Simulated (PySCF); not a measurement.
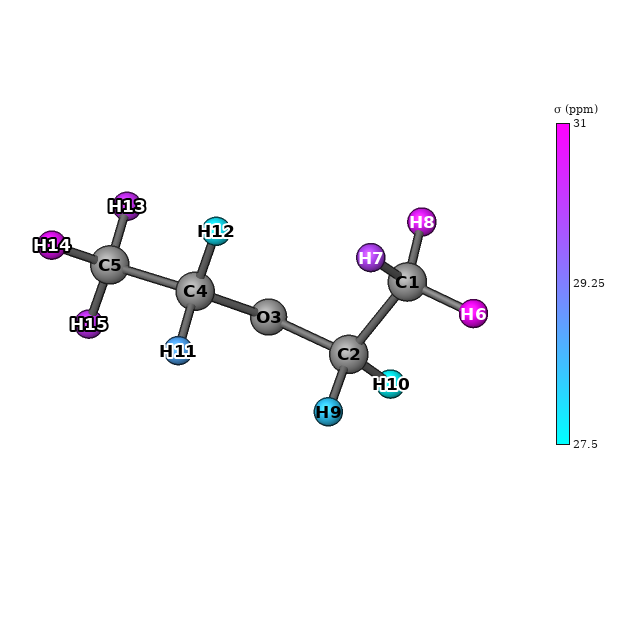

Atoms are coloured by their isotropic NMR shieldings (H only, the others grey). Geometry: an end point of a reaction path computed with GFN2-xTB. Method: GIAO PBE0/pcSseg-1 NMR shielding, non-relativistic, gas phase (PySCF 2.14.0).

**Which H atom is the most shielded (lowest chemical shift)?**

H6 (30.91 ppm).

**Which H atom is the least shielded (highest chemical shift)?**

H10 (27.58 ppm).

**How wide is the range of H shifts?**

3.33 ppm.

List the isotropic NMR shieldings of the H atoms.

```json
{"atom": "H6", "σ (ppm)": "30.91"}
{"atom": "H7", "σ (ppm)": "30.05"}
{"atom": "H8", "σ (ppm)": "30.64"}
{"atom": "H9", "σ (ppm)": "28.19"}
{"atom": "H10", "σ (ppm)": "27.58"}
{"atom": "H11", "σ (ppm)": "28.64"}
{"atom": "H12", "σ (ppm)": "27.80"}
{"atom": "H13", "σ (ppm)": "30.33"}
{"atom": "H14", "σ (ppm)": "30.74"}
{"atom": "H15", "σ (ppm)": "30.30"}
```

The PBE0/pcSseg-1 NMR shielding run behind this (15 atoms in its input) took 9.2 s on one thread of Arm Neoverse V1, with a peak memory of 0.68 GiB. The host was shared with other jobs.
